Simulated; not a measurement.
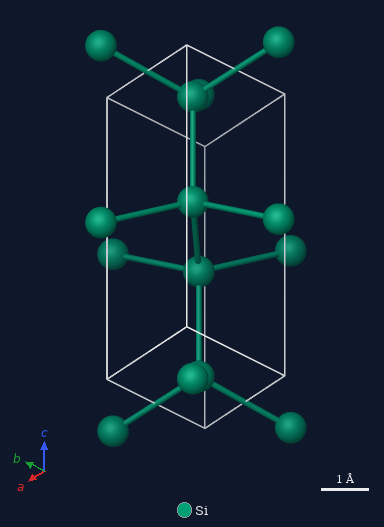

An orthographic ball-and-stick view of the structure, from a general direction. The conventional unit cell is outlined; an atom on or near a face, edge or corner is repeated at each equivalent position. Periodic images bonded to atoms of the box are shown as well.

Si, space group P6_3/mmc (No. 194), a = 3.79 Å, b = 3.79 Å, c = 6.36 Å, α = 90.00°, β = 90.00°, γ = 120.00°.

Calculation details: DFT, r2SCAN, plane waves, PAW; E_cut = 500 eV, a 6×6×4 k-point mesh, no spin polarisation.

> Does it come out as a metal, or with a gap?

A semiconductor at this level, with a gap of 0.61 eV, indirect; the smallest direct gap is 1.55 eV.

> What is the electronic dielectric constant?

ε∞ averages 11.7.

The structure comes from a structure type filled with this element by a generator (whether the element takes this form wasn't checked). The cell was then strained or its atoms displaced on purpose. The program was used for an electronic-structure calculation on it.

Timing: the run behind this (4 atoms in its input) needed 66 s (wall time) on 2 threads of AMD EPYC 7R13 (Zen 3), with a peak memory of 1.7 GiB. The host was shared, and the program was a development build.
